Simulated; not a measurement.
**K on Nb(110): change of the work function**

How does K on the top site change the work function of Nb(110) as the layer fills?

Program: an electronic-structure code. Level of theory: plane-wave DFT, PBE-D3(BJ), built-in PAW, in the first sound run; inputs show where later runs differ. Results are calculated unless marked as measured.

## (1) The starting structure

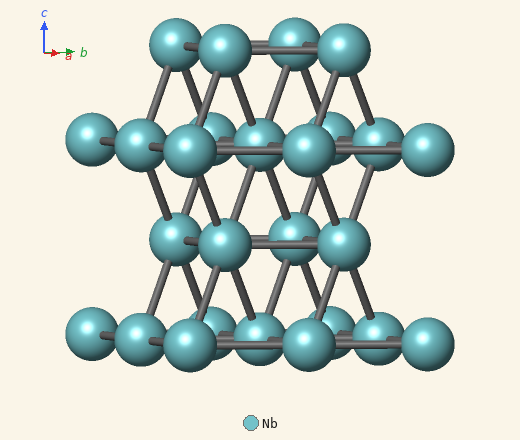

The cell as given, from the side, with the c axis up (niobium teal). 2×2×1 cells are drawn. Some periodic images of atoms are drawn too.

The cell holds 4 atoms: 4 Nb. Cell: a = 2.858 Å, b = 2.858 Å, c = 25.000 Å, α = 90.0°, β = 90.0°, γ = 70.5°. Vacuum lies along c.

## (2) The clean slab

The bare slab comes first, as the zero from which every change is counted. The two lowest layers are held at bulk places and the upper ones relax. The dipole correction removes the false field that a one-sided slab makes across the periodic vacuum, so each face gets a flat vacuum level of its own.

Contents of input.yaml:

```yaml
crystal:
  lattice:
    - [2.3334523779, -1.65, 0.0]
    - [2.3334523779, 1.65, 0.0]
    - [0.0, 0.0, 25.0003571337]
  atoms:
    - { symbol: Nb, position: [0.0, 0.0, 0.3599948573] }
    - { symbol: Nb, position: [0.5, 0.5, 0.4533316191] }
    - { symbol: Nb, position: [0.0, 0.0, 0.5466683809] }
    - { symbol: Nb, position: [0.5, 0.5, 0.6400051427] }
kpoints:
  mp_grid: { grid: [11, 11, 1] }
hamiltonian:
  xc: pbe
  dispersion: d3bj
scf:
  occupations: { method: fermi_dirac, width: 0.1 }
  convergence: { dr2_threshold: 1.0e-08 }
efield:
  axis: 3
  dipole_correction: true
  ramp_position: 0.97
  ramp_width: 0.06
relax:
  f_tol: 0.02
  max_steps: 60
  constraints: [{ sites: [0, 1] }]
output:
  write_potential: true
  write_density: true
  volumetric_format: npy
```

Started as:

```
$ dft run input.yaml --threads 4 --pin off --max-ram 12288MiB --backend cpu --events-out ev --progress --plain --runs-dir out
```

Numbers of over 12 decimals in the logs are rounded to 6 here.

What it wrote:

```text
Engine: dft, aarch64-unknown-linux-gnu
Pseudopotentials: kind: paw
Pseudopotential: Nb, paw, valence charge 13, recommended cutoff 420 eV (normal), Nb.paw
Functional definition: PBE
  parameter kappa = 0.804
  parameter beta = 0.066725
  exchange = pbe_x(kappa = kappa, mu = beta*pi^2/3)
  correlation = pbe_c(beta = beta)
Crystal: 4 atoms, lattice volume = 192.513 Å³
Basis set: ecut = 420 eV, 3769 PW (Γ), exchange–correlation on 40×40×360 points (8 copies of the dense FFT grid, shifted against one another)
Bands: 32, of which v1, the nominal top of the filled ones, is band 26 counted from 1 (25 counted from 0)
Symmetry: 4 space group operations
k-points: 36 of 121
Non-local potential: Nb, projectors of the file, l = 0: 3, l = 1: 2, l = 2: 2, l = 3: 1
PAW form: soft (Blöchl's): semilocal exchange-correlation on the pseudo side does not see the compensation charge
PAW one-centre angular grid: Nb, 590 points (default); XC on 64 Gauss nodes
Initial density: superposition of atomic densities (neutral atoms: chi_scale 0, normalization atom), corrected by the library's trained network
Initial wavefunctions: pseudopotential atomic-orbital guess
Functional: x = pbe(κ = 0.804, μ = 0.219515), c = pbe(β = 0.066725)
SCF iter   1: F=—  HF=-18209.478762 eV  |F-HF|=—  |Δ(HF+E_count)|=         —  Δρ=9.53e-3  dr2=3.20e0  ethr=1.77e-3  p=0.000 e·Å  D=2.85e-14 V/Å  ΔV_dip=-0.00 eV  dr2_dipole=2.46e-7  V_vac-E_F(+/−)=4.88/4.88 eV  ⟨swp⟩=7.8  Hψ=5511  notcnv=0
efield: sawtooth ramp at fractional position 0.9700 (set: `efield.ramp_position`, or a place that a band, a saddle search or an elastic batch's reference lends), width 0.0600; the density the first Hamiltonian is built on has a dipole p = 0.000 e·Å; the dipole correction subtracts the counter field D = 2.85e-14 V/Å, which shifts the + side's vacuum level by -0.00 eV against the − side's; the planar-averaged density in the ramp window peaks in size at 3.8e-6 e/Å³
preconditioner: auto → LDOS  [metal: Δε(μ)=0.027 eV  Ē_g=3.353 eV  σ=0.100 eV  W_gap=0.07  n_scr=16 (ndim 8)  ℏωp=12.0 eV  f_vac=0.550  D(μ)=5.55/eV (n_scr^D=18)  β→1.0]
SCF iter   2: F=—  HF=-18209.379075 eV  |F-HF|=—  |Δ(HF+E_count)|=   9.97e-2  Δρ=2.37e-3  dr2=4.31e-2  ethr=1.77e-3  p=0.000 e·Å  D=4.34e-5 V/Å  ΔV_dip=-0.00 eV  dr2_dipole=4.29e-7  V_vac-E_F(+/−)=4.52/4.53 eV  ⟨swp⟩=1.9  Hψ=1509  notcnv=0
SCF iter   3: F=—  HF=-18209.379594 eV  |F-HF|=—  |Δ(HF+E_count)|=   5.19e-4  Δρ=7.17e-4  dr2=6.64e-3  ethr=8.29e-5  p=0.000 e·Å  D=6.08e-6 V/Å  ΔV_dip=-0.00 eV  dr2_dipole=3.47e-9  V_vac-E_F(+/−)=4.55/4.55 eV  ⟨swp⟩=2.5  Hψ=1665  notcnv=0
SCF iter   4: F=—  HF=-18209.379397 eV  |F-HF|=—  |Δ(HF+E_count)|=   1.97e-4  Δρ=1.83e-4  dr2=1.15e-4  ethr=1.28e-5  p=0.000 e·Å  D=4.83e-6 V/Å  ΔV_dip=-0.00 eV  dr2_dipole=7.22e-11  V_vac-E_F(+/−)=4.53/4.53 eV  ⟨swp⟩=2.1  Hψ=1514  notcnv=0
SCF iter   5: F=—  HF=-18209.379400 eV  |F-HF|=—  |Δ(HF+E_count)|=   3.38e-6  Δρ=4.39e-5  dr2=4.87e-6  ethr=2.20e-7  p=0.000 e·Å  D=1.76e-6 V/Å  ΔV_dip=-0.00 eV  dr2_dipole=1.35e-10  V_vac-E_F(+/−)=4.53/4.53 eV  ⟨swp⟩=2.9  Hψ=2026  notcnv=0
SCF iter   6: F=—  HF=-18209.379257 eV  |F-HF|=—  |Δ(HF+E_count)|=   1.43e-4  Δρ=1.62e-5  dr2=5.65e-7  ethr=9.37e-9  p=0.000 e·Å  D=9.57e-7 V/Å  ΔV_dip=-0.00 eV  dr2_dipole=2.10e-15  V_vac-E_F(+/−)=4.53/4.53 eV  ⟨swp⟩=2.6  Hψ=2134  notcnv=0
SCF iter   7: F=—  HF=-18209.379257 eV  |F-HF|=—  |Δ(HF+E_count)|=   3.90e-7  Δρ=5.69e-6  dr2=1.97e-7  ethr=1.09e-9  p=0.000 e·Å  D=3.15e-7 V/Å  ΔV_dip=-0.00 eV  dr2_dipole=5.46e-12  V_vac-E_F(+/−)=4.53/4.53 eV  ⟨swp⟩=2.5  Hψ=2112  notcnv=0
SCF iter   8: F=-18209.379257 eV  HF=-18209.379257 eV  |F-HF|=1.47e-8  |Δ(HF+E_count)|=   3.00e-8  Δρ=1.50e-6  dr2=6.80e-9  ethr=1.92e-11  p=0.000 e·Å  D=1.64e-7 V/Å  ΔV_dip=-0.00 eV  dr2_dipole=3.64e-13  V_vac-E_F(+/−)=4.53/4.53 eV  ⟨swp⟩=8.8  Hψ=9073  notcnv=0
SCF 1 converged in 8 iterations: F = -18209.379257 eV  dr2 = 6.80e-9
  greatest PAW one-centre occupation: 0.998 electrons in one spin orbital (limit 2), on the Nb atom at site 1 (counted from 0), in its partial waves of l = 0
relax step   1: F+E_penalty+E_count = -18209.37925710 eV  Δ(F+E_penalty+E_count) = +0.000e0 eV  max|allowed force component| = 5.242e-1 eV/Å  Δτ_max = 0.0000 Å  (8 SCF iters, accepted)
Initial density: handed on by an earlier stage of this run
Initial wavefunctions: those handed on with the density
iter 1 solved again at ethr=2.31e-3 eV; its pass at ethr=3.10e-3 eV (dr2=1.20e0 eV) is discarded
SCF iter   1: F=—  HF=-18209.476338 eV  |F-HF|=—  |Δ(HF+E_count)|=         —  Δρ=1.10e-2  dr2=1.08e0  ethr=2.31e-3  p=0.000 e·Å  D=2.80e-7 V/Å  ΔV_dip=-0.00 eV  dr2_dipole=2.45e-2  V_vac-E_F(+/−)=4.57/4.57 eV  ⟨swp⟩=1.0  Hψ=4366  notcnv=0
efield: sawtooth ramp at fractional position 0.9700 (set: `efield.ramp_position`, or a place that a band, a saddle search or an elastic batch's reference lends), width 0.0600; the density the first Hamiltonian is built on has a dipole p = 0.000 e·Å; the dipole correction subtracts the counter field D = 2.80e-7 V/Å, which shifts the + side's vacuum level by -0.00 eV against the − side's; the planar-averaged density in the ramp window peaks in size at 1.4e-6 e/Å³
preconditioner: auto → LDOS  [metal: Δε(μ)=0.011 eV  Ē_g=3.418 eV  σ=0.100 eV  W_gap=0.03  n_scr=16 (ndim 8)  ℏωp=12.0 eV  f_vac=0.558  D(μ)=4.92/eV (n_scr^D=16)  β→1.0]
SCF iter   2: F=—  HF=-18209.416036 eV  |F-HF|=—  |Δ(HF+E_count)|=   6.03e-2  Δρ=4.49e-3  dr2=1.55e-1  ethr=2.07e-3  p=0.010 e·Å  D=9.11e-3 V/Å  ΔV_dip=-0.23 eV  dr2_dipole=1.64e-6  V_vac-E_F(+/−)=4.30/4.53 eV  ⟨swp⟩=2.3  Hψ=1703  notcnv=0
SCF iter   3: F=—  HF=-18209.406551 eV  |F-HF|=—  |Δ(HF+E_count)|=   9.48e-3  Δρ=1.85e-3  dr2=2.97e-2  ethr=2.98e-4  p=0.004 e·Å  D=3.75e-3 V/Å  ΔV_dip=-0.09 eV  dr2_dipole=1.34e-3  V_vac-E_F(+/−)=4.45/4.54 eV  ⟨swp⟩=2.9  Hψ=2182  notcnv=0
SCF iter   4: F=—  HF=-18209.402808 eV  |F-HF|=—  |Δ(HF+E_count)|=   3.74e-3  Δρ=4.33e-4  dr2=1.13e-3  ethr=5.71e-5  p=0.005 e·Å  D=4.65e-3 V/Å  ΔV_dip=-0.12 eV  dr2_dipole=8.42e-6  V_vac-E_F(+/−)=4.42/4.54 eV  ⟨swp⟩=2.3  Hψ=1749  notcnv=0
SCF iter   5: F=—  HF=-18209.402862 eV  |F-HF|=—  |Δ(HF+E_count)|=   5.39e-5  Δρ=1.19e-4  dr2=4.43e-5  ethr=2.17e-6  p=0.005 e·Å  D=4.73e-3 V/Å  ΔV_dip=-0.12 eV  dr2_dipole=1.31e-7  V_vac-E_F(+/−)=4.42/4.54 eV  ⟨swp⟩=2.1  Hψ=1588  notcnv=0
SCF iter   6: F=—  HF=-18209.402893 eV  |F-HF|=—  |Δ(HF+E_count)|=   3.04e-5  Δρ=3.75e-5  dr2=7.28e-6  ethr=8.53e-8  p=0.005 e·Å  D=4.56e-3 V/Å  ΔV_dip=-0.11 eV  dr2_dipole=5.84e-7  V_vac-E_F(+/−)=4.42/4.54 eV  ⟨swp⟩=2.7  Hψ=2211  notcnv=0
[...]
preconditioner: auto → LDOS  [metal: Δε(μ)=0.015 eV  Ē_g=3.360 eV  σ=0.100 eV  W_gap=0.04  n_scr=16 (ndim 8)  ℏωp=12.0 eV  f_vac=0.556  D(μ)=5.09/eV (n_scr^D=16)  β→1.0]
SCF iter   2: F=—  HF=-18209.418064 eV  |F-HF|=—  |Δ(HF+E_count)|=   5.76e-3  Δρ=1.30e-3  dr2=9.85e-3  ethr=2.69e-4  p=0.002 e·Å  D=1.55e-3 V/Å  ΔV_dip=-0.04 eV  dr2_dipole=1.92e-3  V_vac-E_F(+/−)=4.50/4.54 eV  ⟨swp⟩=1.8  Hψ=1577  notcnv=0
SCF iter   3: F=—  HF=-18209.417929 eV  |F-HF|=—  |Δ(HF+E_count)|=   1.35e-4  Δρ=8.54e-4  dr2=5.39e-3  ethr=1.89e-5  p=0.003 e·Å  D=3.24e-3 V/Å  ΔV_dip=-0.08 eV  dr2_dipole=9.82e-5  V_vac-E_F(+/−)=4.45/4.54 eV  ⟨swp⟩=2.9  Hψ=2150  notcnv=0
SCF iter   4: F=—  HF=-18209.416955 eV  |F-HF|=—  |Δ(HF+E_count)|=   9.74e-4  Δρ=1.12e-4  dr2=1.90e-5  ethr=1.04e-5  p=0.003 e·Å  D=2.52e-3 V/Å  ΔV_dip=-0.06 eV  dr2_dipole=5.63e-8  V_vac-E_F(+/−)=4.47/4.54 eV  ⟨swp⟩=2.2  Hψ=1759  notcnv=0
SCF iter   5: F=—  HF=-18209.416964 eV  |F-HF|=—  |Δ(HF+E_count)|=   9.25e-6  Δρ=3.93e-5  dr2=4.07e-6  ethr=3.66e-8  p=0.003 e·Å  D=2.48e-3 V/Å  ΔV_dip=-0.06 eV  dr2_dipole=1.04e-9  V_vac-E_F(+/−)=4.48/4.54 eV  ⟨swp⟩=3.0  Hψ=2288  notcnv=0
SCF iter   6: F=—  HF=-18209.416820 eV  |F-HF|=—  |Δ(HF+E_count)|=   1.44e-4  Δρ=1.22e-5  dr2=8.21e-7  ethr=7.83e-9  p=0.003 e·Å  D=2.48e-3 V/Å  ΔV_dip=-0.06 eV  dr2_dipole=3.28e-7  V_vac-E_F(+/−)=4.48/4.54 eV  ⟨swp⟩=2.1  Hψ=1657  notcnv=0
SCF iter   7: F=—  HF=-18209.416820 eV  |F-HF|=—  |Δ(HF+E_count)|=   1.28e-7  Δρ=3.39e-6  dr2=2.42e-8  ethr=1.58e-9  p=0.003 e·Å  D=2.46e-3 V/Å  ΔV_dip=-0.06 eV  dr2_dipole=3.23e-11  V_vac-E_F(+/−)=4.48/4.54 eV  ⟨swp⟩=2.2  Hψ=1633  notcnv=0
SCF iter   8: F=-18209.416820 eV  HF=-18209.416820 eV  |F-HF|=6.95e-9  |Δ(HF+E_count)|=   2.61e-8  Δρ=1.16e-6  dr2=2.46e-9  ethr=1.92e-11  p=0.003 e·Å  D=2.47e-3 V/Å  ΔV_dip=-0.06 eV  dr2_dipole=2.21e-11  V_vac-E_F(+/−)=4.48/4.54 eV  ⟨swp⟩=10.0  Hψ=8369  notcnv=0
SCF 3 converged in 8 iterations: F = -18209.416820 eV  dr2 = 2.46e-9
relax step   3: F+E_penalty+E_count = -18209.41681972 eV  Δ(F+E_penalty+E_count) = -1.408e-2 eV  max|allowed force component| = 7.615e-2 eV/Å  Δτ_max = 0.0393 Å  (8 SCF iters, accepted)
[...]
relax step   4: F+E_penalty+E_count = -18209.41686214 eV  Δ(F+E_penalty+E_count) = -4.242e-5 eV  max|allowed force component| = 5.338e-2 eV/Å  Δτ_max = 0.0328 Å  (8 SCF iters, accepted)
SCF iter   1: F=—  HF=-18209.418591 eV  |F-HF|=—  |Δ(HF+E_count)|=         —  Δρ=1.40e-3  dr2=3.29e-2  ethr=6.30e-4  p=0.003 e·Å  D=2.51e-3 V/Å  ΔV_dip=-0.06 eV  dr2_dipole=4.82e-3  V_vac-E_F(+/−)=4.48/4.54 eV  ⟨swp⟩=2.1  Hψ=1890  notcnv=0
efield: sawtooth ramp at fractional position 0.9700 (set: `efield.ramp_position`, or a place that a band, a saddle search or an elastic batch's reference lends), width 0.0600; the density the first Hamiltonian is built on has a dipole p = 0.003 e·Å; the dipole correction subtracts the counter field D = 2.51e-3 V/Å, which shifts the + side's vacuum level by -0.06 eV against the − side's; the planar-averaged density in the ramp window peaks in size at 9.8e-7 e/Å³
preconditioner: auto → LDOS  [metal: Δε(μ)=0.024 eV  Ē_g=3.361 eV  σ=0.100 eV  W_gap=0.06  n_scr=16 (ndim 8)  ℏωp=12.0 eV  f_vac=0.556  D(μ)=5.09/eV (n_scr^D=16)  β→1.0]
SCF iter   2: F=—  HF=-18209.417639 eV  |F-HF|=—  |Δ(HF+E_count)|=   9.52e-4  Δρ=2.99e-4  dr2=6.99e-4  ethr=6.32e-5  p=0.003 e·Å  D=2.79e-3 V/Å  ΔV_dip=-0.07 eV  dr2_dipole=1.41e-4  V_vac-E_F(+/−)=4.46/4.53 eV  ⟨swp⟩=1.0  Hψ=1440  notcnv=0
SCF iter   3: F=—  HF=-18209.417625 eV  |F-HF|=—  |Δ(HF+E_count)|=   1.37e-5  Δρ=1.46e-4  dr2=9.81e-5  ethr=1.34e-6  p=0.003 e·Å  D=2.56e-3 V/Å  ΔV_dip=-0.06 eV  dr2_dipole=3.31e-6  V_vac-E_F(+/−)=4.47/4.54 eV  ⟨swp⟩=2.7  Hψ=2112  notcnv=0
SCF iter   4: F=—  HF=-18209.417616 eV  |F-HF|=—  |Δ(HF+E_count)|=   9.14e-6  Δρ=3.16e-5  dr2=6.40e-6  ethr=1.89e-7  p=0.003 e·Å  D=2.63e-3 V/Å  ΔV_dip=-0.07 eV  dr2_dipole=4.81e-9  V_vac-E_F(+/−)=4.47/4.54 eV  ⟨swp⟩=2.1  Hψ=1745  notcnv=0
SCF iter   5: F=—  HF=-18209.417465 eV  |F-HF|=—  |Δ(HF+E_count)|=   1.51e-4  Δρ=8.25e-6  dr2=4.27e-7  ethr=1.23e-8  p=0.003 e·Å  D=2.57e-3 V/Å  ΔV_dip=-0.06 eV  dr2_dipole=9.32e-8  V_vac-E_F(+/−)=4.47/4.54 eV  ⟨swp⟩=2.9  Hψ=2197  notcnv=0
SCF iter   6: F=—  HF=-18209.417465 eV  |F-HF|=—  |Δ(HF+E_count)|=   1.29e-7  Δρ=2.66e-6  dr2=2.97e-8  ethr=8.21e-10  p=0.003 e·Å  D=2.55e-3 V/Å  ΔV_dip=-0.06 eV  dr2_dipole=1.18e-8  V_vac-E_F(+/−)=4.47/4.54 eV  ⟨swp⟩=2.4  Hψ=1700  notcnv=0
SCF iter   7: F=-18209.417465 eV  HF=-18209.417465 eV  |F-HF|=1.71e-9  |Δ(HF+E_count)|=   2.63e-8  Δρ=1.10e-6  dr2=3.27e-9  ethr=1.92e-11  p=0.003 e·Å  D=2.54e-3 V/Å  ΔV_dip=-0.06 eV  dr2_dipole=2.31e-10  V_vac-E_F(+/−)=4.47/4.54 eV  ⟨swp⟩=10.1  Hψ=8194  notcnv=0
SCF 5 converged in 7 iterations: F = -18209.417465 eV  dr2 = 3.27e-9
relax step   5: F+E_penalty+E_count = -18209.41746508 eV  Δ(F+E_penalty+E_count) = -6.029e-4 eV  max|allowed force component| = 1.894e-3 eV/Å  Δτ_max = 0.0168 Å  (7 SCF iters, accepted)
NSCF: frozen V_eff on 36 k-points
the band table was solved once a step of the walk had ended and its energy, with any forces and stress, was formed, with the checks that follow a solve (5594 applications of the Hamiltonian). They found nothing against the state; the energy, forces and stress were not computed again (output.eigenvalues in the input reference)
SCF converged after 7 iterations
Free energy (F): -18209.417465 eV
Harris-Foulkes:  -18209.417465 eV  (|F-HF|=1.71e-9)
Internal energy: -18209.247378 eV  (E = F + TS)
E sigma→0 (E₀):  -18209.332421 eV
Entropy (-TS):   -0.170087 eV (-42.522 meV/atom)
Fermi energy:    3.999775 eV
Dipole field:    D = 0.002557 V/Å  (p = 0.002721 e·Å, saw-weighted, corrected)
Work function:   Φ+ = 4.4734 eV   Φ− = 4.5374 eV
Levels:          The Fermi level and band energies are counted from a zero that moves with the ramp; work functions are not
--- Per-component energies (eV) ---
  E_band       = -991.209625
  E_kinetic    = 1576.808429
  E_local      = -57159.730077  (includes V_loc(G=0)·N_el)
  E_nonlocal   = 481.822700
  E_hartree    = 27695.006044
  E_xc         = -699.971327
  E_vxc        = -848.827213  (∫ρ·V_xc dr)
  E_paw        = -12294.140418  (= ΣΔE_a)
  E_vpaw       = -431.305125  (= ΣTr[D̂ρ^β])
  E_aug_tail   = 0.000027  (compensation charges beyond the density's cutoff)
  E_efield     = 0.000003  (sawtooth field / dipole correction)
  E_vefield    = 0.005765  (∫n·V_field dr)
  E_ewald      = 22193.160175
  E_disp       = -2.202933  (pairwise vdW)
  E_smearing   = -0.170087  (= −TS)
  E_closure    = -0.000000  (closes the sum)
  Σ components = -18209.417465   (vs F -18209.417465, Δ=0.00e0)
--- Forces (eV/Å), atoms counted from 1 ---
  atom   1  Nb     0.00000000     0.00000000     0.54596423
  atom   2  Nb     0.00000000     0.00000000    -0.54247297
  atom   3  Nb     0.00000000     0.00000000    -0.00189429
  atom   4  Nb     0.00000000     0.00000000    -0.00158830
  max |Σ_I F_I| component: 8.67e-6 eV/Å
--- Band table (eV; the first three rows and the last of 36) ---
  k-point 0: bands = [... 22 lower, 3.4449, 3.5314, 3.6820, 4.1248, 4.2430, 4.5107, 4.6920, 5.7303, ... 2 higher]
  k-point 1: bands = [... 22 lower, 3.4054, 3.4486, 3.6164, 4.0338, 4.2993, 4.4098, 4.6594, 5.3231, ... 2 higher]
  k-point 2: bands = [... 22 lower, 3.1775, 3.3042, 3.5271, 3.6921, 3.8211, 4.4112, 4.9538, 5.0795, ... 2 higher]
  k-point 35: bands = [... 22 lower, 2.4833, 3.3076, 3.6321, 5.2087, 5.5278, 6.3521, 6.4022, 6.6432, ... 2 higher]
--- Relaxed structure (5 steps of the walk, 5 accepted, 0 SCFs on fresh bases) ---
  F+E_penalty+E_count = -18209.41746508 eV   max|allowed force component| = 1.894e-3 eV/Å
  atoms:
    - { symbol: Nb, position: [0.0, 0.0, 0.359995] }
    - { symbol: Nb, position: [0.5, 0.5, 0.4533316191] }
    - { symbol: Nb, position: [0.0, 0.0, 0.545732] }
    - { symbol: Nb, position: [0.5, 0.5, 0.634014] }
```

Elapsed: 18 s, on 4 threads of Arm Neoverse V2, shared host; peak memory 0.55 GiB.

Step by step:

```tsv
step	energy less that of the first step (eV)	largest force component (eV/Å)
1	0.0000	0.5242
2	-0.0235	0.4768
3	-0.0376	0.0761
4	-0.0376	0.0534
5	-0.0382	0.0019
```

The run keeps the 4 symmetry operations that it works with, so distortions that break them were not tested.

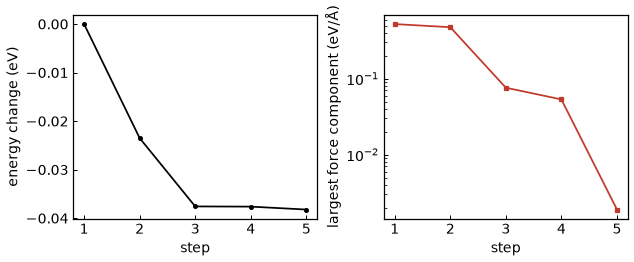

Energy and largest force along the relaxation.

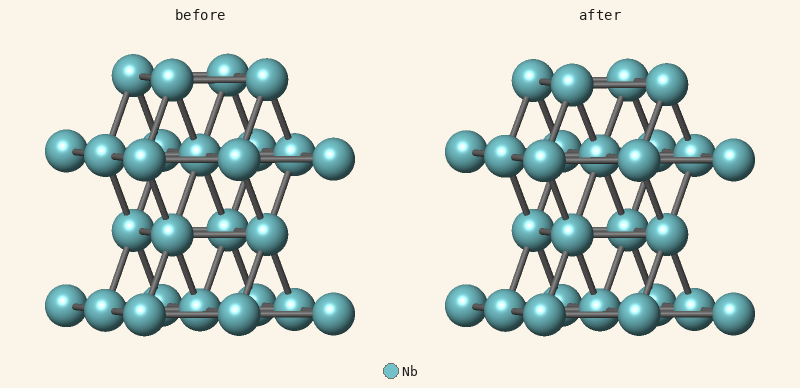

The structure before and after the relaxation, drawn at the same scale.

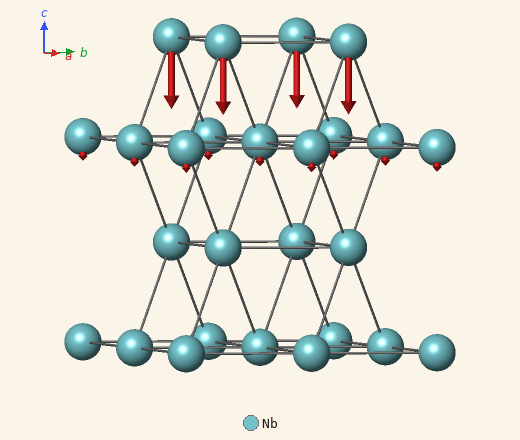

Displacements in the relaxation, exaggerated; the longest in the cell stands for 0.15 Å. 2×2×1 cells are drawn. Some periodic images of atoms are drawn too.

The atoms that moved most (Å):

```tsv
atom	dx	dy	dz	length
Nb4	0.000	0.000	-0.150	0.150
Nb3	0.000	0.000	-0.023	0.023
```

The relaxed structure:

```xyz
4
Lattice="2.3335 -1.6500 0.0000 2.3335 1.6500 0.0000 0.0000 0.0000 25.0004" Properties=species:S:1:pos:R:3
Nb    0.0000    0.0000    9.0000
Nb    2.3335    0.0000   11.3335
Nb    0.0000    0.0000   13.6435
Nb    2.3335    0.0000   15.8506
```

Numbers from this step:

| Quantity | Value |
| --- | --- |
| energy at zero smearing | -18209.3324 eV |
| work function, upper face | 4.473 eV |
| work function, lower face | 4.537 eV |
| dipole along the normal | 0.002721 e·Å |
| step between the vacuum levels | -0.06394 eV |

Running mean over 2.333 Å of the planar mean; the ramp of the sawtooth is left out. Electron's electrostatic potential energy less the Fermi level against z:

```tsv
z (Å)	electron's electrostatic potential energy less the Fermi level (eV)
4	4.54
5	4.52
6	4.35
7	2.79
8	-5.86
9	-11.0
10	-10.9
11	-10.9
12	-11.1
13	-11.1
14	-11.4
15	-12.2
16	-11.0
17	-4.28
18	3.23
19	4.34
20	4.46
21	4.47
```

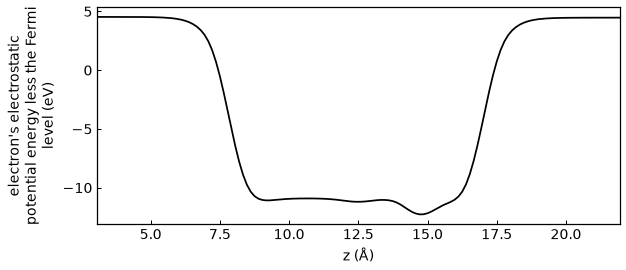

Electron's electrostatic potential energy less the Fermi level, plotted against z.

The relaxation took 5 steps and lowered the energy by 0.038 eV; the largest force on the free atoms ends at 0.0019 eV/Å.

The work function of the upper face is 4.47 eV.

(Continued in part 2 of 5.)

[Logs are printed without paths, hosts, clocks, repeated set-up lines and the standing remarks that a program may print on its own settings, such as how far it seeks lower states.]

[Hosts, paths, dates, database ids (printed as entryN), source tags and the programs' standing remarks are cut or masked in the printed files.]

[Maps of the electrostatic potential energy from the program leave out the sawtooth potential of an applied field or a dipole correction, so their vacuum need not be flat; planar profiles and work functions include it.]
